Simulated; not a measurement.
```csv
atom,x (Å),y (Å),z (Å)
C,-1.3224,1.2525,-1.4692
Mg,-0.1409,0.1374,-0.1774
C,1.0576,-0.9947,1.1383
H,-2.1114,0.8455,-2.1369
H,-1.2694,2.3537,-1.6054
H,1.4065,-0.3905,2.0040
H,1.9654,-1.3949,0.6363
H,0.5069,-1.8663,1.5546
```

The calculation used an electronic-structure code, UKS BLYP-D4/def2-SVP.

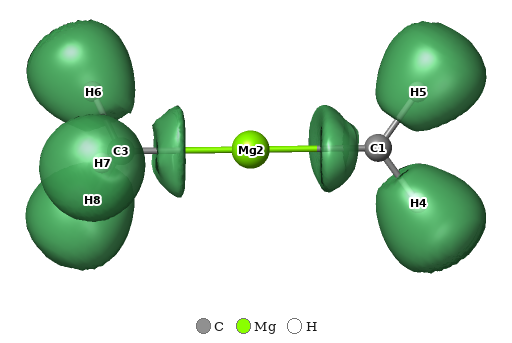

C$_{2}$H$_{5}$Mg (doublet). Isosurface of the electron localisation function at 0.85 (green), seen across its widest extent. Only the valence region is drawn (cores and ρ < 0.01 e/Å³ removed).

**Where are the electrons localised?**

The ELF exceeds this value in five regions around hydrogen nuclei and two lobes of the valence shell of C pointing towards Mg.

Values along some short contacts:
C–Mg (2.08 Å): the ELF peaks at about 0.95 in the valence shell of C, 0.8 Å from its nucleus, and is about 0.65 at the midpoint. C–H (1.11 Å): the ELF climbs to about 1 towards the hydrogen, as it does in any bond to H; an ordinary covalent bond to hydrogen.

The BLYP-D4/def2-SVP relaxation behind this (8 atoms in its input) took 20 s (wall time) on one thread of Arm Neoverse V2, with a peak memory of 0.16 GiB. The host was shared, and the program was a development build.
